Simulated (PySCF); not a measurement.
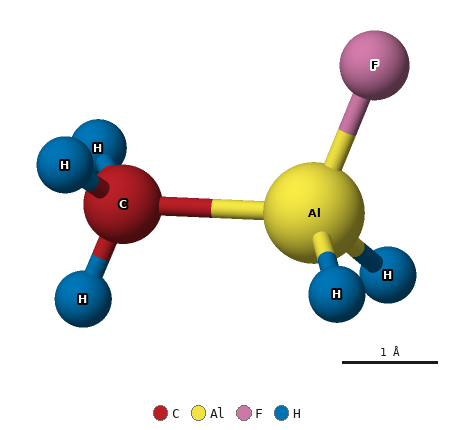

Fig. 1: The structure as given in the input (ball-and-stick view, seen at an oblique angle). Sticks mark near contacts. Bond lengths as drawn: Al–C 2.05 Å, Al–F 1.70 Å, Al–H 1.61 Å and C–H 1.10 Å.

**Single-point calculation of CH$_{5}$AlF**

- system: CH$_{5}$AlF, multiplicity 2
- method: RPA (B3LYP)/def2-SVP, UKS (PySCF 2.14.0)

The geometry comes from this level: GFN2-xTB.

### Input (job.py)
```python
from pyscf import gto, dft
from pyscf.gw.urpa import URPA

mol = gto.M(
    atom='input.xyz',
    spin=1,
    verbose=3,
    charge=0,
    max_memory=1860,
    basis='def2-svp',
)

mf = dft.UKS(mol, xc='b3lyp')
mf.grids.level = 4
mf.conv_tol = 1e-10
mf.kernel()
if not mf.converged:
    mf = mf.newton().run(mf.mo_coeff, mf.mo_occ)

rpa = URPA(mf, frozen=7)
rpa.kernel()
e_exx = mf.to_hf().energy_tot(mf.make_rdm1())
e_tot = e_exx + rpa.e_corr
print('E(%s) = %.9f' % ('B3LYP', e_tot))
```

### File input.xyz
```
8
CH5AlF
C     -0.575050     0.862710    -0.276720
Al     0.520040    -0.795690     0.236950
F      1.350130    -0.544330     1.697650
H      0.017080     1.780430    -0.406020
H     -1.363150     1.127360     0.443400
H     -1.096970     0.721520    -1.233110
H      1.612240    -1.100940    -0.903200
H     -0.464320    -2.051050     0.441050
```

Launched with:
```bash
OMP_NUM_THREADS=1 python job.py
```

### What the program printed
```
WARN: HOMO -0.317467362190515 >= LUMO -0.317467362190513

WARN: HOMO -0.265892439687505 >= LUMO -0.264909195601033

SCF not converged.
SCF energy = -383.183350872508 after 50 cycles  <S^2> = 0.75872071  2S+1 = 2.0087018
converged SCF energy = -383.185626281323  <S^2> = 0.75631056  2S+1 = 2.0063006
E(URPA) = -382.189001393662  E_corr = -0.65152505649191  E_hf = -381.53747633717
E(B3LYP) = -382.521767402
```

### Results in brief

```csv
quantity,value
outcome,converged
total energy,−382.521767 hartree
SCF energy,−383.185626 hartree
correlation energy,−0.651525 hartree
basis functions,71
⟨S²⟩,0.756
hardware,"1 thread of Arm Neoverse V1, 24 GiB of memory available, shared host"
wall time,2.3 min
peak memory,0.54 GiB
```
